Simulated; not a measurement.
# MoS2/WS2 (heterobilayer): band gap by G0W0 on PBEsol

How far does one-shot GW move the PBEsol gap of MoS2/WS2 (heterobilayer)?

Calculated with an electronic-structure code; PBEsol, then G0W0 on it, plane waves, PAW.

## Step 1: The starting structure

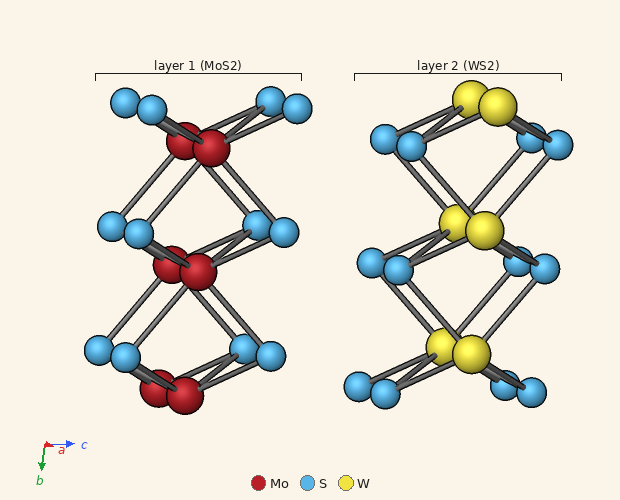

The starting structure, seen from the side, with the c axis across the page (molybdenum red, sulfur blue, tungsten yellow). 2×3×1 cells are drawn.

The cell holds 6 atoms: 1 Mo, 4 S and 1 W. Its edges and angles: a = 3.116 Å, b = 3.116 Å, c = 41.200 Å, α = 90.0°, β = 90.0°, γ = 120.0°. Regions: layer 1 (MoS2), 3 atoms (1 Mo and 2 S); layer 2 (WS2), 3 atoms (1 W and 2 S). Vacuum lies along c.

The structure was relaxed with PBEsol-D3(BJ). The runs that relaxed it are not among those shown. Spin-orbit coupling is left out unless a step names it. The default PAW set here is soft_2. Its files were made with PBE. The Coulomb interaction is cut off across the vacuum.

## Step 2: The PBEsol band structure

Levels along a band path and on the mesh show where this functional puts the band edges.

This step: DFT, PBEsol, plane waves, PAW.

input.yaml

```yaml
crystal:
  lattice:
    - [3.1162077438, 0.0, 0.0]
    - [-1.5581038719, 2.6987150696, 0.0]
    - [0.0, 0.0, 41.2]
  atoms:
    - { symbol: Mo, position: [0.3333333333, 0.6666666667, 0.428487749] }
    - { symbol: S, position: [0.6666666667, 0.3333333333, 0.4664047126] }
    - { symbol: S, position: [0.6666666667, 0.3333333333, 0.3905527484] }
    - { symbol: W, position: [0.6666666667, 0.3333333333, 0.5712390979] }
    - { symbol: S, position: [0.3333333333, 0.6666666667, 0.6094472516] }
    - { symbol: S, position: [0.3333333333, 0.6666666667, 0.5330444421] }
  periodic: [true, true, false]
kpoints:
  mp_grid: { grid: [9, 9, 1] }
  band_path:
    path:
      - [0, 0, 0]
      - [0.5, 0, 0]
      - [0.3333333333333, 0.3333333333333, 0]
      - [0, 0, 0]
    npoints: 10
hamiltonian:
  xc: pbesol
scf:
  occupations: { method: fermi_dirac, width: 0.02 }
  n_extra_bands: 6
output:
  eigenvalues: true
  write_density: true
  write_potential: true
  elf: true
  volumetric_format: npy
```

Started as:

```bash
> dft run input.yaml --threads 3 --pin off --max-ram 92160MiB --backend cuda --events-out ev --progress --plain --runs-dir out --devices 1 --max-vram 13GiB  # rebuilt from the run's record
```

Numbers of over 12 decimals in the logs are rounded to 6 here.

What it wrote:

```text
scf.n_extra_bands = 6 over 26 filled bands (N_el = 52.0): the run solves 32 bands
GPUs: using 1 of 1 available (devices: 1).
Engine: dft, x86_64-unknown-linux-gnu
Pseudopotentials: kind: paw
Pseudopotential: Mo, paw, valence charge 14, recommended cutoff 420 eV (normal), Mo.paw
Pseudopotential: S, paw, valence charge 6, recommended cutoff 420 eV (normal), S.paw
Pseudopotential: W, paw, valence charge 14, recommended cutoff 420 eV (normal), W.paw
Functional definition: PBEsol
  exchange = pbesol_x
  correlation = pbesol_c
device memory: the entry about to start is reckoned to put 3.0 GiB on a device that reports 42.1 GiB free (of which the cap on the GPU budget leaves the run 13.0 GiB)
GPU FFT provider: cuFFT
GPU libraries: cuBLAS 13.8.2, cuFFT 12.4.0, cuSOLVER 12.3.4
Crystal: 6 atoms, lattice volume = 346.482 Å³
Basis set: ecut = 420 eV, 6725 PW (Γ)
Bands: 32, of which v1, the nominal top of the filled ones, is band 26 counted from 1 (25 counted from 0)
Symmetry: 6 space group operations
Space group: P3m1 (ITA 156), of the structure as read, at distance tolerance 7.0e-5 Å
k-points: 12 of 81 (time reversal used)
Non-local potential: Mo, projectors of the file, l = 0: 3, l = 1: 2, l = 2: 2, l = 3: 1
Non-local potential: S, projectors of the file, l = 0: 2, l = 1: 2, l = 2: 2
Non-local potential: W, projectors of the file, l = 0: 3, l = 1: 2, l = 2: 2, l = 3: 1
PAW form: soft (Blöchl's): semilocal exchange-correlation on the pseudo side does not see the compensation charge
PAW frozen core: Mo, regenerated for the run's functional, and the local potential with it (the file was generated under x = pbe(κ = 0.804, μ = 0.219515), c = pbe(β = 0.066725))
PAW frozen core: S, regenerated for the run's functional, and the local potential with it (the file was generated under x = pbe(κ = 0.804, μ = 0.219515), c = pbe(β = 0.066725))
PAW frozen core: W, regenerated for the run's functional, and the local potential with it (the file was generated under x = pbe(κ = 0.804, μ = 0.219515), c = pbe(β = 0.066725))
PAW one-centre angular grid: Mo, 590 points (default); XC on 64 Gauss nodes
PAW one-centre angular grid: S, 110 points (default); XC on 64 Gauss nodes
PAW one-centre angular grid: W, 590 points (default); XC on 64 Gauss nodes
Initial density: superposition of atomic densities (neutral atoms: chi_scale 0, normalization atom), corrected by the library's trained network
Initial wavefunctions: pseudopotential atomic-orbital guess
GPU buffer pool allocated for 165888 grid points (all kernels)
GPU transforms: local potential and band sums: pruned to the plane-wave sphere, on 24×24×288
Functional: x = pbesol(κ = 0.804, μ = 0.123457), c = pbesol(β = 0.046)
SCF iter   1: F=—  HF=-18699.179185 eV  |F-HF|=—  |Δ(HF+E_count)|=         —  Δρ=4.48e-3  dr2=1.42e-1  ethr=1.77e-3  ⟨swp⟩=16.7  Hψ=3226  notcnv=0
preconditioner: auto → Resta (q_TF=auto, 1.989 Å⁻¹)  ε∞=3.1  [insulator: Δε(μ)=1.159 eV  Ē_g=8.224 eV  σ=0.020 eV  W_gap=1.00  n_scr=26 (ndim 8)  ℏωp=12.0 eV  f_vac=0.692  D(μ)=0.00/eV (n_scr^D=0)  ε∞_Penn≈3.1  vacuum switching on, ρ_ref=4.9e-3 e/Å³]
SCF iter   2: F=—  HF=-18699.178178 eV  |F-HF|=—  |Δ(HF+E_count)|=   1.01e-3  Δρ=2.67e-3  dr2=8.09e-2  ethr=2.72e-4  ⟨swp⟩=4.8  Hψ=1033  notcnv=0  defer=24
SCF iter   3: F=—  HF=-18699.170114 eV  |F-HF|=—  |Δ(HF+E_count)|=   8.06e-3  Δρ=1.44e-3  dr2=4.42e-3  ethr=1.56e-4  ⟨swp⟩=3.8  Hψ=639  notcnv=0  defer=24
SCF iter   4: F=—  HF=-18699.172637 eV  |F-HF|=—  |Δ(HF+E_count)|=   2.52e-3  Δρ=7.28e-4  dr2=3.14e-3  ethr=8.49e-6  ⟨swp⟩=3.8  Hψ=911  notcnv=0  defer=24
SCF iter   5: F=—  HF=-18699.172854 eV  |F-HF|=—  |Δ(HF+E_count)|=   2.17e-4  Δρ=1.92e-4  dr2=3.40e-4  ethr=6.04e-6  ⟨swp⟩=2.5  Hψ=690  notcnv=0  defer=24
SCF iter   6: F=—  HF=-18699.172907 eV  |F-HF|=—  |Δ(HF+E_count)|=   5.26e-5  Δρ=9.36e-5  dr2=1.27e-4  ethr=6.53e-7  ⟨swp⟩=3.0  Hψ=709  notcnv=0  defer=24
SCF iter   7: F=—  HF=-18699.172878 eV  |F-HF|=—  |Δ(HF+E_count)|=   2.90e-5  Δρ=4.47e-5  dr2=2.36e-5  ethr=2.45e-7  ⟨swp⟩=2.8  Hψ=642  notcnv=0  defer=24
SCF iter   8: F=—  HF=-18699.173140 eV  |F-HF|=—  |Δ(HF+E_count)|=   2.63e-4  Δρ=2.28e-5  dr2=3.87e-6  ethr=4.55e-8  ⟨swp⟩=2.8  Hψ=679  notcnv=0  defer=24
SCF iter   9: F=—  HF=-18699.173140 eV  |F-HF|=—  |Δ(HF+E_count)|=   3.55e-8  Δρ=1.10e-5  dr2=7.96e-7  ethr=7.45e-9  ⟨swp⟩=3.4  Hψ=762  notcnv=0  defer=24
SCF iter  10: F=-18699.173140 eV  HF=-18699.173140 eV  |F-HF|=1.86e-8  |Δ(HF+E_count)|=   1.73e-7  Δρ=3.81e-6  dr2=8.95e-8  ethr=1.92e-10  ⟨swp⟩=12.1  Hψ=1991  notcnv=0
SCF 1 converged in 10 iterations: F = -18699.173140 eV  dr2 = 8.95e-8
  greatest PAW one-centre occupation: 1.000 electrons in one spin orbital (limit 2), on the W atom at site 3 (counted from 0), in its partial waves of l = 0
device memory: the entry about to start is reckoned to put 3.9 GiB on a device that reports 42.0 GiB free (of which the cap on the GPU budget leaves the run 13.0 GiB)
NSCF: frozen V_eff on 31 k-points
WARN: The output density's exchange-correlation potential varies sharply where the density is thin. Do not read a vacuum level from v_tot or v_xc, or from such a field of the output density. On a cell that repeats whose density bears no net charge and no dipole along the vacuum's axis use v_es (v_loc + v_h of the components); under efield.dipole_correction with no amplitude use v_es + v_field, which holds any externa [...]
SCF converged after 10 iterations
Free energy (F): -18699.173140 eV
Harris-Foulkes:  -18699.173140 eV  (|F-HF|=1.86e-8)
Internal energy: -18699.173140 eV  (E = F + TS)
E sigma→0 (E₀):  -18699.173140 eV
Fermi energy:    -4.681164 eV
--- Per-component energies (eV) ---
  E_band       = -1200.540181
  E_kinetic    = 1326.842516
  E_local      = -196623.597868  (includes V_loc(G=0)·N_el)
  E_nonlocal   = 261.962543
  E_hartree    = 97474.066022
  E_xc         = -835.854768
  E_vxc        = -821.483596  (∫ρ·V_xc dr)
  E_paw        = -13916.623576  (= ΣΔE_a)
  E_vpaw       = -292.360593  (= ΣTr[D̂ρ^β])
  E_aug_tail   = -0.000034  (compensation charges beyond the density's cutoff)
  E_ewald      = 93613.353135
  E_core_change = 0.678889  (= ΣΔE_core)
  E_smearing   = -0.000000  (= −TS)
  E_closure    = 0.000000  (closes the sum)
  Σ components = -18699.173140   (vs F -18699.173140, Δ=0.00e0)
--- Band table (eV; the first three rows and the last of 12) ---
  k-point 0: bands = [... 22 lower, -7.2443, -7.2443, -6.2371, -5.2408, -2.9901, -2.9901, -2.7691, -2.7691, ... 2 higher]
  k-point 1: bands = [... 22 lower, -7.2089, -6.8013, -6.2593, -5.5930, -3.1965, -3.1491, -2.9896, -2.9443, ... 2 higher]
  k-point 2: bands = [... 22 lower, -7.4696, -7.0095, -6.6028, -6.4983, -3.7652, -3.3781, -3.2908, -3.0062, ... 2 higher]
  k-point 11: bands = [... 22 lower, -8.0960, -8.0924, -5.9686, -5.7265, -4.0228, -3.6676, -3.2119, -2.2905, ... 2 higher]
```

Run time: 13 s. Hardware: 1 × NVIDIA H100 80GB HBM3 (shared by 6 runs) with 3 threads of AMD EPYC 7R13 (Zen 3), shared host; peak memory 1 GiB.

The column dr2 measures how far the density is from self-consistency, as an energy; F and HF (Harris–Foulkes) agree once it is small.

Numbers from this step:

- filled bands: 26
- gap: 1.079 eV
- valence top at: Γ
- conduction bottom at: k = (0.167, 0.167, 0.000)
- least direct gap: 1.704 eV
- cell height: 41.2 Å
- thickness between outer atoms: 9.018 Å
- ionisation potential (top face): 5.215 eV
- electron affinity (top face): 4.135 eV

Over mesh and path the gap is 1.079 eV, from k = Γ to k = (0.167, 0.167, 0.000). The least direct gap found is 1.704 eV, at k = (0.333, 0.333, 0.000). On the 9×9×1 mesh alone the same run gives 1.169 eV, so that mesh misses an edge of PBEsol: 1.169 − 1.079 = +0.090 eV. The program's warnings for this run: xc potential rough in thin density.

Electronic bands along the path, in eV, zero at the top of the highest nominally filled band:

```tsv
point	band 23	band 24	band 25	band 26	band 27	band 28	band 29	band 30
Γ	-2.00	-2.00	-1.00	0.00	2.25	2.25	2.47	2.47
M	-1.68	-1.52	-1.47	-1.36	1.81	2.29	2.64	3.02
K	-2.86	-2.85	-0.73	-0.49	1.22	1.57	2.03	2.95
Γ	-2.00	-2.00	-1.00	0.00	2.25	2.25	2.47	2.47
```

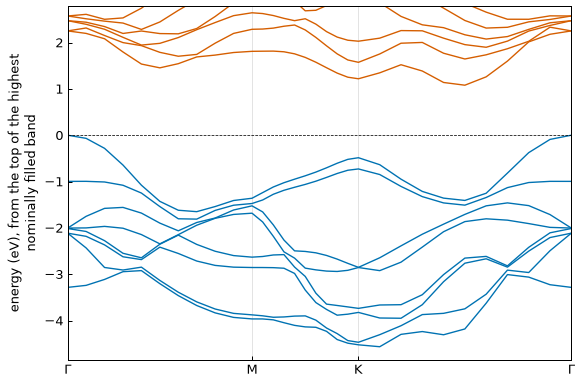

Electronic bands along the path; lines of filled and empty bands in two colours.

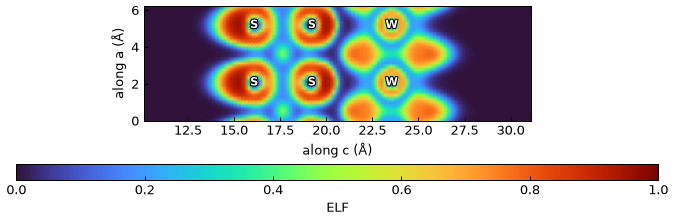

ELF in the ca plane at fractional y = 0.333, with atoms of S and W within 0.2 Å of it. It is the smooth field of the valence electrons, not physical close to the nuclei. The far vacuum is left out of the map.

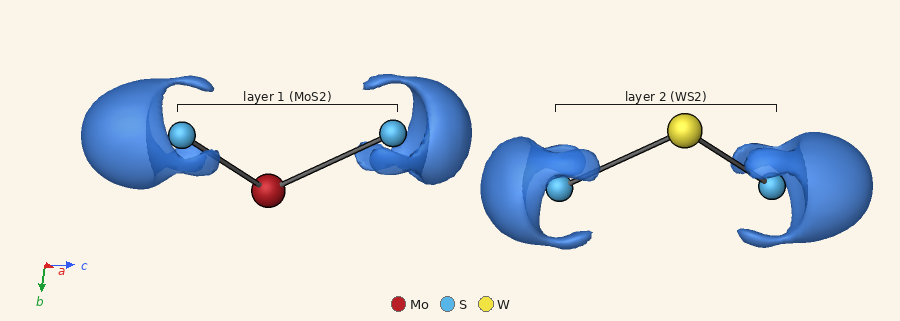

Surface of ELF = 0.85.

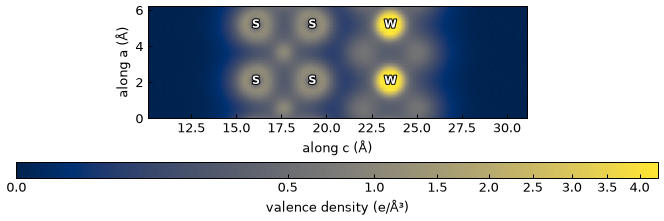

Valence density in the ca plane at fractional y = 0.333, with atoms of S and W within 0.2 Å of it. It is the smooth field of the valence electrons, not physical close to the nuclei. The colour scale is stretched toward low values. The far vacuum is left out of the map.

## Step 3: One-shot GW

G0W0 replaces the xc potential by a self-energy built once from the orbitals of the start. Levels are corrected in the window of bands that the input names, at points of the mesh.

This step: G0W0 on PBEsol, plane waves, PAW.

input.yaml, the sections that differ from step 2:

```yaml
kpoints:
  mp_grid: { grid: [9, 9, 1] }
scf:
  occupations: { method: fixed }
  convergence: { dr2_threshold: 1.0e-10 }
gw:
  n_empty_bands: 671
  ecut_chi: 90.0
  qp_bands: [v2, c2]
  qp_kpoints: band_edges
  screening: { model: contour_deformation }
# crystal, hamiltonian: as in step 2
# output: removed
```

What it wrote:

```text
GPUs: using 1 of 1 available (devices: 1).
[...]
GPU FFT provider: cuFFT
GPU libraries: cuBLAS 13.8.2, cuFFT 12.4.0, cuSOLVER 12.3.4
Crystal: 6 atoms, lattice volume = 346.482 Å³
Basis set: ecut = 420 eV, 6725 PW (Γ)
Bands: 32, of which v1, the nominal top of the filled ones, is band 26 counted from 1 (25 counted from 0)
Symmetry: 6 space group operations
[...]
k-points: 12 of 81 (time reversal used)
[...]
GPU buffer pool allocated for 165888 grid points (all kernels)
[...]
SCF iter   1: F=—  HF=-18699.178275 eV  |F-HF|=—  |Δ(HF+E_count)|=         —  Δρ=4.49e-3  dr2=1.41e-1  ethr=1.77e-3  ⟨swp⟩=7.0  Hψ=2303  notcnv=0  defer=44
[...]
SCF iter  15: F=-18699.173140 eV  HF=-18699.173140 eV  |F-HF|=1.35e-10  |Δ(HF+E_count)|=  2.55e-11  Δρ=1.60e-8  dr2=1.84e-12  ethr=1.00e-12  ⟨swp⟩=2.0  Hψ=1031  notcnv=0
SCF 1 converged in 15 iterations: F = -18699.173140 eV  dr2 = 1.84e-12
[...]
NSCF: frozen V_eff on 12 k-points, pencils in batches of 32, up to order 128
the band table was solved once the SCF had ended and its energy, with any forces and stress, was formed, with the checks that follow a solve (2253 applications of the Hamiltonian). They found nothing against the state; the energy, forces and stress were not computed again (output.eigenvalues in the input reference)
[...]
NSCF: frozen V_eff on 12 k-points
WARN: eigensolver did not converge (k=1): 2 band(s) unlocked after 6 eigensolves, warm-restarted (20 sweeps on the last) at ethr=1.43e-11 eV (storage-precision floor; scheduled 1.00e-12 eV) (lowest unlocked band 700, counted from 0; max residual 4.03e-5 eV among the unlocked bands, 4.03e-5 eV over every band; other slots of this pass that fall short are told together in one closing line; warning suppressed until the next SCF loop or pass starts)
G₀W₀ screening: q 1/12
[... further progress lines ...]
[...]
SCF converged after 15 iterations
Free energy (F): -18699.173140 eV
[...]
Internal energy: -18699.173140 eV  (E = F + TS)
E sigma→0 (E₀):  -18699.173140 eV
Fermi energy:    -5.240111 eV
[...]
--- Band table (eV; the first three rows and the last of 12) ---
  k-point 0: bands = [... 22 lower, -7.2436, -7.2436, -6.2364, -5.2401, -2.9894, -2.9894, -2.7684, -2.7684, ... 2 higher]
  k-point 1: bands = [... 22 lower, -7.2082, -6.8006, -6.2586, -5.5923, -3.1958, -3.1484, -2.9888, -2.9436, ... 2 higher]
  k-point 2: bands = [... 22 lower, -7.4689, -7.0088, -6.6021, -6.4977, -3.7645, -3.3773, -3.2901, -3.0055, ... 2 higher]
  k-point 11: bands = [... 22 lower, -8.0953, -8.0917, -5.9679, -5.7259, -4.0221, -3.6671, -3.2113, -2.2899, ... 2 higher]
--- G₀W₀: contour deformation, 7 samples at zero and on the imaginary axis and 2 off it, 81 q-points, 671 empty bands' worth ---
  eigenvalues of the whole cell's RPA ε∞ on this k-mesh (on a slab, of 1 + 4πα/V) = 1.2450, 4.9384, 4.9384; static W/v taken at q = 0 is 0.377504
  band pass: the eigensolver left bands unlocked in 1 slot; of largest residual, k=1: 1 band unlocked, the lowest band 701 (counted from 1), max residual 4.03e-5 eV over all its bands; `*` marks the rows of those k-points, and any row can be off: every row's sums read bands of every k-point
  gw.qp_kpoints: band_edges: 10 of 12 stored k-points solved, in 1 pass; an edge of the gap read off the rows below is read off those points alone
    valence top: of the k-points left out ik 8 came nearest to being solved in a further pass, in band 25 (counted from 1, as in the quasiparticle table): it holds the edge there only if its correction is more favourable than any solved in that band by at least 1.026 eV; those differ by 0.216 eV
    conduction bottom: of the k-points left out ik 4 came nearest to being solved in a further pass, in band 27 (counted from 1, as in the quasiparticle table): it holds the edge there only if its correction is more favourable than any solved in that band by at least 0.582 eV; those differ by 0.183 eV
    ik  band        ε_KS         Σx   Σc(E_QP)       V_xc       Z   E_QP_lin       E_QP  E_QP is
     0    25     -6.2364   -18.4695     1.0243   -17.3295  0.7368    -6.3524    -6.3521  root
     0    26     -5.2401   -19.2683     0.6438   -18.5421  0.7461    -5.3226    -5.3224  root
     0    27     -2.9894   -13.7259    -4.1079   -18.4695  0.7350    -2.3440    -2.3537  root
     0    28     -2.9894   -13.7259    -4.1079   -18.4695  0.7350    -2.3440    -2.3537  root
     1    25     -6.2586   -18.7491     1.0544   -17.5895  0.7364    -6.3640    -6.3638  root *
     1    26     -5.5923   -19.2409     0.8199   -18.3249  0.7448    -5.6886    -5.6884  root *
     1    27     -3.1958   -13.5714    -4.0803   -18.2714  0.7328    -2.5665    -2.5761  root *
     1    28     -3.1484   -13.8523    -4.0774   -18.5354  0.7363    -2.5337    -2.5428  root *
     2    25     -6.6021   -19.1900     1.2028   -17.9210  0.7317    -6.6683    -6.6682  root
     2    26     -6.4977   -19.1526     1.1685   -17.8665  0.7390    -6.6155    -6.6153  root
     2    27     -3.7645   -13.4194    -3.8341   -17.8096  0.7423    -3.2020    -3.2084  root
     2    28     -3.3773   -14.3878    -3.9456   -18.9422  0.7295    -2.7594    -2.7686  root
     3    25     -7.1188   -18.6319     1.4727   -16.9996  0.7317    -7.2790    -7.2784  root
     3    26     -6.8991   -19.0077     1.3723   -17.5382  0.7327    -6.9965    -6.9962  root
     3    27     -3.5709   -14.1294    -4.1424   -18.9036  0.7345    -2.9298    -2.9393  root
     3    28     -3.5531   -15.3957    -4.1713   -20.2769  0.7268    -2.8308    -2.8433  root
     5    25     -6.4327   -19.2486     1.1546   -18.0214  0.7328    -6.5054    -6.5053  root
     5    26     -6.2164   -19.2344     1.0809   -18.0376  0.7414    -6.3325    -6.3323  root
     5    27     -3.7673   -13.4074    -3.7192   -17.6641  0.7432    -3.2240    -3.2298  root
     5    28     -3.4142   -13.6492    -4.0690   -18.3608  0.7427    -2.7623    -2.7715  root
     6    25     -6.7811   -19.7137     1.3309   -18.3654  0.7257    -6.7985    -6.7985  root
     6    26     -6.6914   -19.5430     1.3110   -18.0892  0.7392    -6.8347    -6.8342  root
     6    27     -4.0708   -13.5585    -3.7032   -17.8268  0.7465    -3.4997    -3.5057  root
     6    28     -3.5216   -13.8761    -3.9360   -18.4028  0.7435    -2.9235    -2.9310  root
     7    25     -6.5966   -19.0563     1.3188   -17.6176  0.7375    -6.7168    -6.7165  root
     7    26     -6.5117   -19.2453     1.2638   -17.8530  0.7406    -6.6405    -6.6403  root
     7    27     -3.6935   -14.5907    -4.0382   -19.2807  0.7361    -3.0322    -3.0417  root
     7    28     -3.1802   -15.4414    -4.3900   -20.5209  0.7284    -2.4776    -2.4906  root
     9    25     -6.6188   -19.5905     1.1591   -18.4380  0.7292    -6.6122    -6.6122  root
     9    26     -6.5136   -19.3557     1.1718   -18.0478  0.7422    -6.6500    -6.6497  root
     9    27     -3.9447   -13.7534    -3.7344   -18.0572  0.7465    -3.3690    -3.3753  root
     9    28     -3.2996   -13.7735    -3.9533   -18.3025  0.7431    -2.7162    -2.7239  root
    10    25     -6.2749   -18.9377     0.7912   -18.1377  0.7377    -6.2838    -6.2838  root
    10    26     -6.0960   -19.0150     0.7638   -18.1747  0.7456    -6.1725    -6.1724  root
    10    27     -3.6958   -15.8273    -3.9835   -20.5114  0.7288    -2.9839    -2.9952  root
    10    28     -3.2125   -15.3174    -3.9783   -19.8826  0.7441    -2.6178    -2.6256  root
    11    25     -5.9679   -19.0153     0.4633   -18.6086  0.7381    -5.9113    -5.9113  root
    11    26     -5.7259   -18.9325     0.4492   -18.4207  0.7498    -5.7885    -5.7884  root
    11    27     -4.0221   -16.1724    -3.7836   -20.6762  0.7325    -3.2913    -3.3019  root
    11    28     -3.6671   -15.8619    -3.6991   -20.1497  0.7521    -3.0721    -3.0783  root
```

Elapsed: 3.4 min, on 1 × NVIDIA H100 80GB HBM3 (shared by 6 runs) with 3 threads; peak memory 3.2 GiB; 5.6 min of CPU time.

Numbers from this step:

- bands summed: 697
- plane waves in the screening matrix: 717
- q-points in the mesh: 81
- G0W0 gap over the corrected points: 1.817 eV
- k of the valence top: 0, 0, 0
- k of the conduction bottom: 0.1111, 0.2222, 0
- starting gap on the mesh: 1.169 eV
- Z at the valence top: 0.7461
- Z at the conduction bottom: 0.7465
- least direct G0W0 gap over the corrected points: 2.486 eV

Over 10 of 12 irreducible mesh points the G0W0 gap is 1.817 eV, from k = Γ to k = (0.111, 0.222, 0.000). The PBEsol gap of this run on the mesh is 1.169 eV. The two states that bound the G0W0 gap lie that far apart at the start, so the correction of the gap is 1.817 − 1.169 = +0.648 eV. The program's warnings for this run: eigensolver not converged.

Labels follow the order of the start: v1 is the top filled band, c1 the lowest empty one; levels that stay degenerate share a row, the window can cut a multiplet, doubted levels are not marked in this list, bands outside the window were not corrected, and the list may be a part of the corrected levels. The levels before and after the correction (eV, zero at the valence-band top of each column):

```tsv
	conduction bottom	valence top
Kohn-Sham	1.17	0.00
G0W0	1.82	0.00
```

```tsv
	level	occupation	energy (eV)
Kohn-Sham	Γ v2	2	-0.996
Kohn-Sham	Γ v1	2	0.000
Kohn-Sham	Γ c1-c2	0	2.251
Kohn-Sham	(0.111 0.222 0) v2	2	-1.541
Kohn-Sham	(0.111 0.222 0) v1	2	-1.451
Kohn-Sham	(0.111 0.222 0) c1	0	1.169
Kohn-Sham	(0.111 0.222 0) c2	0	1.718
G0W0	Γ v2	2	-1.030
G0W0	Γ v1	2	0.000
G0W0	Γ c1-c2	0	2.969
G0W0	(0.111 0.222 0) v2	2	-1.476
G0W0	(0.111 0.222 0) v1	2	-1.512
G0W0	(0.111 0.222 0) c1	0	1.817
G0W0	(0.111 0.222 0) c2	0	2.391
```

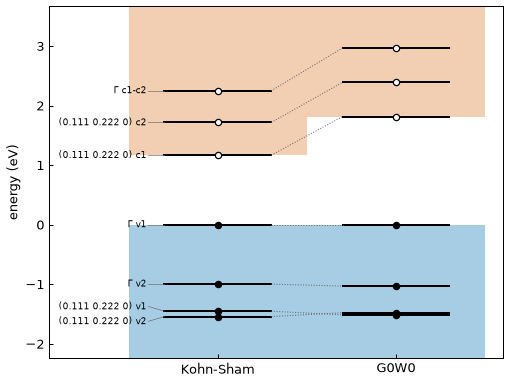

Levels before and after the correction. Shaded: valence and conduction bands. Filled marks are occupied levels, open marks empty ones.

The parts of the quasiparticle energy for the two states that bound the G0W0 gap, in eV on the run's own scale (QP = start + Σx + Σc − Vxc, with Σc at the quasiparticle energy):

```tsv
edge	k	band	start	Σx	Σc	Vxc	Z	QP
valence top	Γ	26	−5.240	−19.268	0.644	−18.542	0.746	−5.322
conduction bottom	(0.111, 0.222, 0.000)	27	−4.071	−13.559	−3.703	−17.827	0.747	−3.506
```

(Continued in part 2 of 2.)

[Paths, hosts, dates, memory and timing lines, banners, echoed tables and standing remarks are left out of the program output.]

[Logs are printed without paths, hosts, clocks, repeated set-up lines and the standing remarks that a program may print on its own settings, such as how far it seeks lower states.]

[Runs of the session that timed out or met a known fault of the program may be left out.]

[Cells called generated may have been cut or substituted from an entry of the Crystallography Open Database or the Materials Project.]

[Hosts, paths, dates, database ids (printed as entryN), source tags and the programs' standing remarks are cut or masked in the printed files.]
